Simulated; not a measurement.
# SnI2 (model cell, started as fluorite), mode at q = (0, -0.5, -0.5) of 52.3i cm⁻¹, pattern of space group no. 63: energy from the parent against largest atomic shift, fitted and tested on a withheld row

System: SnI2 (model cell, started as fluorite), mode at q = (0, -0.5, -0.5) of 52.3i cm⁻¹, pattern of space group no. 63, 2 Sn and 4 I in the cell. Cell as run: a = 5.536, b = 5.536, c = 7.829 Å, angles 90.0, 90.0, 90.0°, 6 atoms. From the study “SnI2 (model cell, started as fluorite): a soft mode frozen in”.

Method: DFT r2SCAN, scalar-relativistic, plane waves, PAW. Settings shared by all rows: cutoff 500 eV. Each path keeps the symmetry of its pattern, so a lower phase may lie along a pattern not tried. Spin-orbit coupling is left out, which can matter for the heavy elements here. The starting cell was built on a prototype and not taken from a measurement, so the phase need not exist.

Computed values, one withheld:

```csv
largest atomic shift (Å),energy from the parent (meV/atom)
0,0.00
0.04,-0.33
0.08,?
0.14,-3.85
0.22,-8.73
0.32,-15.52
0.45,-20.76
0.6,-12.66
```

What energy from the parent should the row at largest atomic shift = 0.08 Å hold? Fit a suitable law to the other rows.

**Law.** Measured from the parent, where it is zero, the energy is expanded in even powers of the amplitude, as for a mode whose two signs are alike. In symbols, E = c2 u² + c4 u⁴ + c6 u⁶, with energy from the parent in meV/atom.

**Fit.** Least squares on 6 rows gives c2 = -207.053, c4 = 566.229 and c6 = -246.58.

```csv
largest atomic shift (Å),computed,fit,computed − fit
0.04,-0.33,-0.330,0.000
0.14,-3.85,-3.843,-0.007
0.22,-8.73,-8.723,-0.007
0.32,-15.52,-15.530,0.010
0.45,-20.76,-20.757,-0.003
0.6,-12.66,-12.660,0.000
```

The quadratic term is negative, so the parent is unstable along this mode; the fit's minimum lies at u = 0.461 Å, 20.8 meV/atom down.

**Prediction.** At largest atomic shift = 0.08 Å the law predicts -1.302 meV/atom. The computed value is -1.30 meV/atom, within one unit of its last digit of the prediction. The row lies between fitted rows, so this is an interpolation. The miss is of the size of the rounding of the printed values.

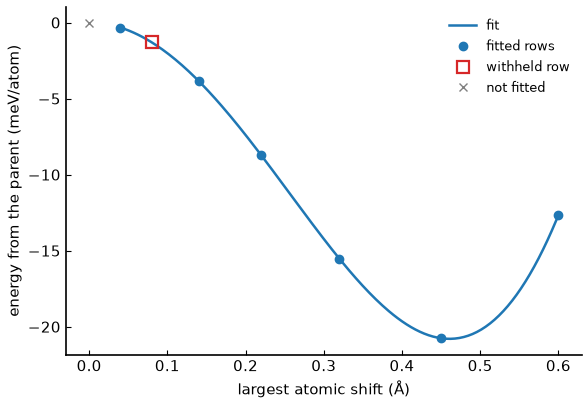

The rows, the fitted law and the withheld row.

Measured cost of this study's runs, whether or not they are used above (r2SCAN, SnI2, cutoff 500 eV), all on 4 threads of Arm Neoverse V1, shared host:

| run | atoms | k-mesh | q-mesh | runs | wall time |
| --- | --- | --- | --- | --- | --- |
| SCF | 3 | 4×4×4 | – | 1 | 2.9 s |
| cell relaxation | 3 | 6×6×6 | – | 1 | 8.2 s |
| cell relaxation | 3 | 8×8×8 | – | 1 | 12 s |
| DFPT phonons | 3 | 8×8×8 | – | 1 | 5.3 min |
| DFPT phonons | 3 | 8×8×8 | 2×2×2 | 1 | 10 min |
| SCF | 6 | 4×4×4 | – | 16 | 8.7 to 18 s each |
| cell relaxation | 6 | 4×4×4 | – | 1 | 4.7 min |
| cell relaxation | 6 | 6×4×4 | – | 1 | 2.6 min |

[Logs are printed without paths, hosts, clocks, repeated set-up lines and the standing remarks that a program may print on its own settings, such as how far it seeks lower states.]

[Hosts, paths, dates, database ids (printed as entryN), source tags and the programs' standing remarks are cut or masked in the printed files.]
